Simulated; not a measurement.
## SiGeH2 (chair-type functionalised monolayer): band edges against the vacuum level

Wanted: ionisation potential and electron affinity of SiGeH2 (chair-type functionalised monolayer) from density functionals and G0W0.

Calculated with an electronic-structure code; density functionals and G0W0, plane waves, PAW, Coulomb interaction cut off across the vacuum.

## (1) Starting point

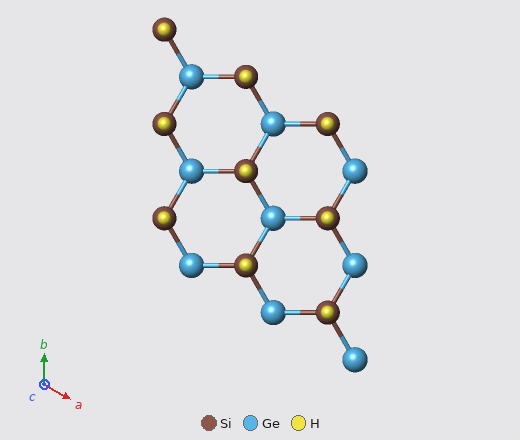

Start, viewed from above; silicon brown, germanium blue, hydrogen yellow. 3×3×1 cells are drawn.

The cell holds 4 atoms: 1 Si, 1 Ge and 2 H. Its edges and angles: a = 3.973 Å, b = 3.973 Å, c = 30.700 Å, α = 90.0°, β = 90.0°, γ = 120.0°. Vacuum lies along c.

As a file:

```cif
data_structure
_symmetry_space_group_name_H-M 'P 1'
_symmetry_Int_Tables_number 1
_cell_length_a 3.9728
_cell_length_b 3.9728
_cell_length_c 30.7000
_cell_angle_alpha 90.000
_cell_angle_beta 90.000
_cell_angle_gamma 120.000
_cell_volume 419.63
loop_
_atom_site_label
_atom_site_type_symbol
_atom_site_fract_x
_atom_site_fract_y
_atom_site_fract_z
_atom_site_occupancy
Si1 Si 0.33333 0.66667 0.51258 1
Ge2 Ge 0.66667 0.33333 0.48903 1
H3 H 0.33333 0.66667 0.56146 1
H4 H 0.66667 0.33333 0.43854 1
```

The structure was relaxed with PBE. The runs that relaxed it are not among those shown. The Coulomb interaction is cut off across the vacuum.

## (2) PBE, 6×6×1 mesh

The cheap functional maps the bands first; the places of the edges decide which points the dearer methods must see.

This step: DFT, PBE, plane waves, PAW; PAW set soft_1.

File input.yaml:

```yaml
crystal:
  lattice:
    - [3.9728191049, 0.0, 0.0]
    - [-1.9864095525, 3.4405622695, 0.0]
    - [0.0, 0.0, 30.7]
  atoms:
    - { symbol: Si, position: [0.3333333333, 0.6666666667, 0.5125844937] }
    - { symbol: Ge, position: [0.6666666667, 0.3333333333, 0.4890252892] }
    - { symbol: H, position: [0.3333333333, 0.6666666667, 0.5614593608] }
    - { symbol: H, position: [0.6666666667, 0.3333333333, 0.4385406392] }
  periodic: [true, true, false]
kpoints:
  mp_grid: { grid: [6, 6, 1] }
  band_path:
    path:
      - [0, 0, 0]
      - [0.5, 0, 0]
      - [0.3333333333333, 0.3333333333333, 0]
      - [0, 0, 0]
    npoints: 10
hamiltonian:
  xc: pbe
  pseudopotentials: { kind: paw, paw: { folder: soft_1 } }
scf:
  occupations: { method: fermi_dirac, width: 0.02 }
  n_extra_bands: 5
output:
  eigenvalues: true
  write_density: true
  write_potential: true
  elf: true
  volumetric_format: npy
```

Launch:

```console
dft run input.yaml --threads 4 --pin off --max-ram 17510MiB --backend cpu --events-out ev --progress --plain --runs-dir out
```

Numbers of over 12 decimals in the logs are rounded to 6 here.

The log of the run:

```text
scf.n_extra_bands = 5 over 10 filled bands (N_el = 20.0): the run solves 15 bands
Engine: dft, x86_64-unknown-linux-gnu
Pseudopotentials: kind: paw
Pseudopotential: Si, paw, valence charge 4, recommended cutoff 420 eV (normal), soft_1/Si.paw
Pseudopotential: Ge, paw, valence charge 14, recommended cutoff 420 eV (normal), soft_1/Ge.paw
Pseudopotential: H, paw, valence charge 1, recommended cutoff 420 eV (normal), soft_1/H.paw
Functional definition: PBE
  parameter kappa = 0.804
  parameter beta = 0.066725
  exchange = pbe_x(kappa = kappa, mu = beta*pi^2/3)
  correlation = pbe_c(beta = beta)
Crystal: 4 atoms, lattice volume = 419.630 Å³
Basis set: ecut = 420 eV, 8251 PW (Γ)
Bands: 15, of which v1, the nominal top of the filled ones, is band 10 counted from 1 (9 counted from 0)
Symmetry: 6 space group operations
Space group: P3m1 (ITA 156), of the structure as read, at distance tolerance 7.5e-5 Å
k-points: 7 of 36 (time reversal used)
Non-local potential: Si, projectors of the file, l = 0: 2, l = 1: 2, l = 2: 1
Non-local potential: Ge, projectors of the file, l = 0: 2, l = 1: 2, l = 2: 3, l = 3: 1
Non-local potential: H, projectors of the file, l = 0: 2, l = 1: 1
PAW form: soft (Blöchl's): semilocal exchange-correlation on the pseudo side does not see the compensation charge
PAW one-centre angular grid: Si, 110 points (default); XC on 64 Gauss nodes
PAW one-centre angular grid: Ge, 590 points (default); XC on 64 Gauss nodes
PAW one-centre angular grid: H, 110 points (default); XC on 64 Gauss nodes
Initial density: superposition of atomic densities (neutral atoms: chi_scale 0, normalization atom)
Initial wavefunctions: pseudopotential atomic-orbital guess
Functional: x = pbe(κ = 0.804, μ = 0.219515), c = pbe(β = 0.066725)
SCF iter   1: F=—  HF=-4962.890571 eV  |F-HF|=—  |Δ(HF+E_count)|=         —  Δρ=2.40e-2  dr2=2.11e0  ethr=3.10e-3  ⟨swp⟩=11.6  Hψ=966  notcnv=0
preconditioner: auto → none  [insulator: Δε(μ)=1.937 eV  Ē_g=9.938 eV  σ=0.020 eV  W_gap=1.00  n_scr=16 (ndim 8)  ℏωp=5.7 eV  f_vac=0.780  D(μ)=0.00/eV (n_scr^D=0)  ε∞_Penn≈1.3]
SCF iter   2: F=—  HF=-4962.317121 eV  |F-HF|=—  |Δ(HF+E_count)|=   5.73e-1  Δρ=9.29e-3  dr2=3.07e-1  ethr=3.10e-3  ⟨swp⟩=3.1  Hψ=238  notcnv=0  defer=7
SCF iter   3: F=—  HF=-4962.257807 eV  |F-HF|=—  |Δ(HF+E_count)|=   5.93e-2  Δρ=1.87e-3  dr2=7.98e-2  ethr=1.53e-3  ⟨swp⟩=3.6  Hψ=212  notcnv=0  defer=7
SCF iter   4: F=—  HF=-4962.244722 eV  |F-HF|=—  |Δ(HF+E_count)|=   1.31e-2  Δρ=1.08e-3  dr2=1.44e-2  ethr=3.99e-4  ⟨swp⟩=4.0  Hψ=215  notcnv=0  defer=7
SCF iter   5: F=—  HF=-4962.242258 eV  |F-HF|=—  |Δ(HF+E_count)|=   2.46e-3  Δρ=4.45e-4  dr2=6.34e-4  ethr=7.18e-5  ⟨swp⟩=3.4  Hψ=195  notcnv=0  defer=7
SCF iter   6: F=—  HF=-4962.242288 eV  |F-HF|=—  |Δ(HF+E_count)|=   3.04e-5  Δρ=7.92e-5  dr2=1.44e-5  ethr=3.17e-6  ⟨swp⟩=3.1  Hψ=203  notcnv=0  defer=7
SCF iter   7: F=—  HF=-4962.242318 eV  |F-HF|=—  |Δ(HF+E_count)|=   2.97e-5  Δρ=2.20e-5  dr2=1.32e-6  ethr=7.22e-8  ⟨swp⟩=2.0  Hψ=172  notcnv=0  defer=7
SCF iter   8: F=-4962.242318 eV  HF=-4962.242318 eV  |F-HF|=1.31e-8  |Δ(HF+E_count)|=   4.69e-7  Δρ=4.27e-6  dr2=8.11e-8  ethr=5.00e-10  ⟨swp⟩=14.3  Hψ=705  notcnv=0
SCF 1 converged in 8 iterations: F = -4962.242318 eV  dr2 = 8.11e-8
[...]
NSCF: frozen V_eff on 31 k-points
WARN: The output density's exchange-correlation potential varies sharply where the density is thin. Do not read a vacuum level from v_tot or v_xc, or from such a field of the output density. On a cell that repeats whose density bears no net charge and no dipole along the vacuum's axis use v_es (v_loc + v_h of the components); under efield.dipole_correction with no amplitude use v_es + v_field, which holds any externa [...]
SCF converged after 8 iterations
Free energy (F): -4962.242318 eV
Harris-Foulkes:  -4962.242318 eV  (|F-HF|=1.31e-8)
Internal energy: -4962.242318 eV  (E = F + TS)
E sigma→0 (E₀):  -4962.242318 eV
Fermi energy:    -4.147831 eV
--- Per-component energies (eV) ---
  E_band       = -383.623453
  E_kinetic    = 158.703880
  E_local      = -20404.773512  (includes V_loc(G=0)·N_el)
  E_nonlocal   = 242.688756
  E_hartree    = 10025.386793
  E_xc         = -144.628222
  E_vxc        = -134.091266  (∫ρ·V_xc dr)
  E_paw        = -2527.399488  (= ΣΔE_a)
  E_vpaw       = -296.933706  (= ΣTr[D̂ρ^β])
  E_aug_tail   = -0.001864  (compensation charges beyond the density's cutoff)
  E_ewald      = 7687.781339
  E_smearing   = -0.000000  (= −TS)
  E_closure    = 0.000000  (closes the sum)
  Σ components = -4962.242318   (vs F -4962.242318, Δ=0.00e0)
--- Band table (eV; the first three rows and the last of 7) ---
  k-point 0: bands = [... 6 lower, -10.9944, -7.5102, -5.0521, -5.0521, -3.2574, -1.0955 (-1.0955°), -1.0178, -1.0178, ... 1 higher]
  k-point 1: bands = [... 6 lower, -10.9860, -7.5323, -6.8911, -5.5568, -2.3327, -0.9056 (-0.9055°), -0.6387 (-0.6387°), -0.0532, ... 1 higher]
  k-point 2: bands = [... 6 lower, -11.4157, -8.4338, -7.6215, -6.2499, -2.7956, -0.7461, -0.3492 (-0.3491°), 0.7241, ... 1 higher]
  k-point 6: bands = [... 6 lower, -12.5898, -8.3111, -8.0960, -7.9758, -0.8190, -0.4711, -0.1949, 1.6854, ... 1 higher]
  ° read free of the cell's end (the report's vacuum.weakly_bound_levels)
```

Elapsed: 1.5 s, on 4 threads of AMD EPYC 9R45, shared host; peak memory 0.61 GiB.

Numbers from this step:

```
filled bands                    : 10
gap                             : 1.795 eV
valence top at                  : Γ
conduction bottom at            : Γ
least direct gap                : 1.795 eV
cell height                     : 30.7 Å
thickness between outer atoms   : 3.774 Å
ionisation potential (top face) : 5.035 eV
electron affinity (top face)    : 3.240 eV
```

The gap is direct, at Γ.

Table of planar mean of the electrostatic potential energy by height above the sheet's middle:

```
height above the sheet's middle (Å)  planar mean of the electrostatic potential energy (eV)
                                 -8                                                  0.0175
                                 -7                                                  0.0175
                                 -6                                                  0.0174
                                 -5                                                  0.0174
                                 -4                                                  0.0129
                                 -3                                                 -0.0773
                                 -2                                                   -1.97
                                 -1                                                   -5.58
                                  0                                                   -13.4
                                  1                                                   -6.30
                                  2                                                   -1.99
                                  3                                                  -0.106
                                  4                                                 -0.0220
                                  5                                                 -0.0175
                                  6                                                 -0.0177
                                  7                                                 -0.0174
                                  8                                                 -0.0176
```

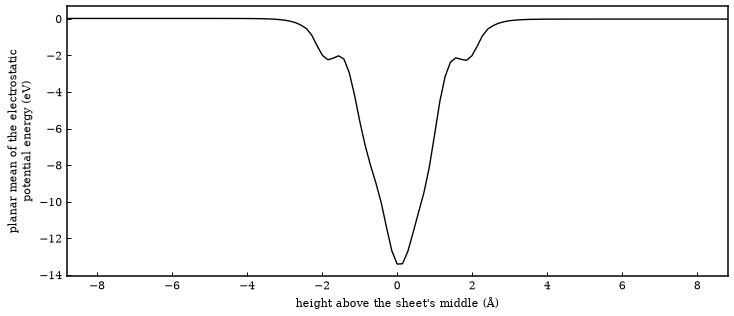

Planar mean of the electrostatic potential energy against height above the sheet's middle.

## (3) HSE06, 3×3×1 mesh

HSE06 mixes in a quarter of exact exchange at short range. Exchange couples all pairs of k points, which makes a full band path dear, so levels are read on the mesh and at chosen points.

This step: DFT, HSE06, plane waves, PAW; PAW set soft_1.

File input.yaml:

```yaml
crystal:
  lattice:
    - [3.9728191049, 0.0, 0.0]
    - [-1.9864095525, 3.4405622695, 0.0]
    - [0.0, 0.0, 30.7]
  atoms:
    - { symbol: Si, position: [0.3333333333, 0.6666666667, 0.5125844937] }
    - { symbol: Ge, position: [0.6666666667, 0.3333333333, 0.4890252892] }
    - { symbol: H, position: [0.3333333333, 0.6666666667, 0.5614593608] }
    - { symbol: H, position: [0.6666666667, 0.3333333333, 0.4385406392] }
  periodic: [true, true, false]
kpoints:
  mp_grid: { grid: [3, 3, 1] }
  band_path:
    path: [[0.0, 0.0, 0.0], [0.5, 0.0, 0.0], [0.3333333333, 0.3333333333, 0.0]]
    npoints: 1
hamiltonian:
  xc: hse06
  pseudopotentials: { kind: paw, paw: { folder: soft_1 } }
scf:
  occupations: { method: fixed }
  n_extra_bands: 5
  convergence: { dr2_threshold: 1.0e-10 }
output:
  eigenvalues: true
```

The log of the run:

```text
[...]
davidson cushion auto → on  (no smearing: the cushion is to keep the highest requested band from converging to the state above it; pin scf.eigensolver.cushion to override)
Crystal: 4 atoms, lattice volume = 419.630 Å³
Basis set: ecut = 420 eV, 8251 PW (Γ)
Bands: 15, of which v1, the nominal top of the filled ones, is band 10 counted from 1 (9 counted from 0)
Symmetry: 6 space group operations
[...]
k-points: 3 of 9 (time reversal used)
[...]
iter 1 solved again at ethr=1.09e-2 eV; its pass at ethr=1.00e-1 eV (dr2=2.18e0 eV) is discarded
[...]
SCF iter   6: F=-4961.917176 eV  HF=-4961.917184 eV  |F-HF|=8.76e-6  |Δ(HF+E_count)|=   5.68e-5  Δρ=1.32e-4  dr2=4.87e-5  ethr=1.95e-6  ⟨swp⟩=4.3  Hψ=159  notcnv=0  defer=1
SCF 1 stopped early in 6 iterations: F = -4961.917176 eV  dr2 = 4.87e-5
[...]
SCF 3 converged in 7 iterations: F = -4963.393992 eV  dr2 = 4.49e-11
hybrid outer 2: dexx = +2.886e-7 eV, tail = 9.23e-9 eV, Δε = 2.02e-3 eV (about 5.45e-5 eV left of the loop's levels)
NSCF: frozen V_eff on 3 k-points
hybrid SCF converged: 2 outer / 14 inner (+6 warm-up), last move |dexx| = 2.89e-7 eV, tail = 9.23e-9 eV
Stability not checked: this state was not tested for a lower state beside it, because the functional holds exact exchange (a hybrid, or Hartree-Fock), whose exchange loop this test does not read (fock_operator; see scf.lower_state_search)
Free energy (F): -4963.393992 eV
Frozen-core exchange: fock
[...]
Internal energy: -4963.393992 eV  (E = F + TS)
E sigma→0 (E₀):  -4963.393992 eV
Fermi energy:    -5.474808 eV
[...]
--- Band table (eV) ---
  k-point 0: bands = [... 6 lower, -12.0295, -8.2346, -5.4748, -5.4748, -2.7955, -0.7960, -0.5174, -0.5174, ... 1 higher]
  k-point 1: bands = [... 6 lower, -12.4608, -9.1488, -8.3515, -6.7593, -2.4017, -0.3538, 0.1331, 0.9115, ... 1 higher]
  k-point 2: bands = [... 6 lower, -13.7923, -8.9416, -8.8644, -8.7121, -0.4276, 0.0407, 0.2812, 2.4058, ... 1 higher]
  the weakly bound empty levels are not read free of the cell's end (exact_exchange)
```

It took 7.1 s on 4 threads; peak memory 1 GiB; 23 s of CPU time.

Numbers from this step:

```yaml
gap: 2.679 eV
valence_top_at: Γ
conduction_bottom_at: Γ
least_direct_gap: 2.679 eV
cell_height: 30.7 Å
thickness_between_outer_atoms: 3.774 Å
ionisation_potential_top_face: 5.453 eV
electron_affinity_top_face: 2.774 eV
exact_exchange_fraction: 0.25
```

The gap stands +0.88 eV against PBE.

## (4) PBE0, 3×3×1 mesh

PBE0 differs from HSE06 by long-range exchange, so the pair shows what that tail is worth.

This step: DFT, PBE0, plane waves, PAW; PAW set soft_1.

input.yaml: that of step 3 with these lines changed.

```diff
@@ -17,3 +17,3 @@
 hamiltonian:
-  xc: hse06
+  xc: pbe0
   pseudopotentials: { kind: paw, paw: { folder: soft_1 } }
@@ -22,3 +22,2 @@
   n_extra_bands: 5
-  convergence: { dr2_threshold: 1.0e-10 }
 output:
```

The log of the run:

```text
[...]
Crystal: 4 atoms, lattice volume = 419.630 Å³
Basis set: ecut = 420 eV, 8251 PW (Γ)
Bands: 15, of which v1, the nominal top of the filled ones, is band 10 counted from 1 (9 counted from 0)
Symmetry: 6 space group operations
[...]
k-points: 3 of 9 (time reversal used)
[...]
Internal energy: -4963.587717 eV  (E = F + TS)
E sigma→0 (E₀):  -4963.587717 eV
Fermi energy:    -5.843764 eV
[...]
--- Band table (eV) ---
  k-point 0: bands = [... 6 lower, -12.4558, -8.6263, -5.8438, -5.8438, -2.4406, -0.5154, -0.1488, -0.1488, ... 1 higher]
  k-point 1: bands = [... 6 lower, -12.8843, -9.5505, -8.7438, -7.1396, -2.0472, -0.0007, 0.4895, 1.1612, ... 1 higher]
  k-point 2: bands = [... 6 lower, -14.2227, -9.3355, -9.2641, -9.1085, -0.0647, 0.4104, 0.6524, 2.7597, ... 1 higher]
  the weakly bound empty levels are not read free of the cell's end (exact_exchange)
[key lines of the parts left out:]
Free energy (F): -4963.587717 eV
```

Run time: 7 s. Hardware: 4 threads; peak memory 1 GiB.

Numbers from this step:

```
gap                             : 3.403 eV
valence top at                  : Γ
conduction bottom at            : Γ
least direct gap                : 3.403 eV
ionisation potential (top face) : 5.822 eV
electron affinity (top face)    : 2.419 eV
```

The gap stands +1.61 eV against PBE.

## (5) G0W0@PBE, 143 bands, 6×6×1 mesh

G0W0 replaces the xc potential by the self-energy, built once from these orbitals. Only a window of levels is corrected, while the sums run over the empty bands that the input names. This step takes PAW set soft_1 files.

This step: G0W0 on PBE, plane waves, PAW; PAW set soft_1.

input.yaml: that of step 4 with these lines changed.

```diff
@@ -12,8 +12,5 @@
 kpoints:
-  mp_grid: { grid: [3, 3, 1] }
-  band_path:
-    path: [[0.0, 0.0, 0.0], [0.5, 0.0, 0.0], [0.3333333333, 0.3333333333, 0.0]]
-    npoints: 1
+  mp_grid: { grid: [6, 6, 1] }
 hamiltonian:
-  xc: pbe0
+  xc: pbe
   pseudopotentials: { kind: paw, paw: { folder: soft_1 } }
@@ -21,4 +18,7 @@
   occupations: { method: fixed }
-  n_extra_bands: 5
-output:
-  eigenvalues: true
+gw:
+  n_empty_bands: 133
+  ecut_chi: 27.0
+  qp_bands: [v2, c2]
+  qp_kpoints: band_edges
+  screening: { model: contour_deformation }
```

The log of the run:

```text
[...]
Crystal: 4 atoms, lattice volume = 419.630 Å³
Basis set: ecut = 420 eV, 8251 PW (Γ)
Bands: 14, of which v1, the nominal top of the filled ones, is band 10 counted from 1 (9 counted from 0)
Symmetry: 6 space group operations
[...]
k-points: 7 of 36 (time reversal used)
[...]
1    12     -0.9057    -4.4556    -2.7782    -8.0540  0.7682    -0.0523    -0.0854  root
[...]
4     9     -7.6372   -16.0452     2.8585   -12.4143  0.7198    -8.4391    -8.4096  root
     4    10     -6.6039   -14.4900     1.8268   -12.3281  0.7231    -6.9437    -6.9389  root
     4    11     -1.1860    -6.0697    -3.2383   -10.1957  0.7457    -0.2551    -0.2983  root
     4    12     -1.0832    -6.5735    -3.3191   -10.8160  0.7357    -0.1115    -0.1599  root
[key lines of the parts left out:]
SCF converged after 8 iterations
Free energy (F): -4962.242318 eV
Fermi energy:    -5.052354 eV
```

The job ended after 10 s (4 threads; peak memory 1.4 GiB; 37 s of CPU time).

Numbers from this step:

| Property | Result |
| --- | --- |
| bands summed | 143 |
| plane waves in the screening matrix | 141 |
| G0W0 gap on the mesh | 2.942 eV |
| k of the valence top | 0, 0, 0 |
| k of the conduction bottom | 0, 0, 0 |
| starting gap on the mesh | 1.795 eV |
| least direct G0W0 gap on the computed points | 2.942 eV |

The gap on the mesh goes from 1.79 eV to 2.94 eV, a correction of +1.15 eV. Between the two edge states, bare exchange in place of the xc potential would open the gap by 5.40 eV, and correlation takes back 4.25 eV.

(Continued in part 2 of 2.)

[Paths, hosts, dates, memory and timing lines, banners, echoed tables and standing remarks are left out of the program output.]

[Logs are printed without paths, hosts, clocks, repeated set-up lines and the standing remarks that a program may print on its own settings, such as how far it seeks lower states.]

[Runs of the session that timed out or met a known fault of the program may be left out.]

[Cells called generated may have been cut or substituted from an entry of the Crystallography Open Database or the Materials Project.]

[Hosts, paths, dates, database ids (printed as entryN), source tags and the programs' standing remarks are cut or masked in the printed files.]
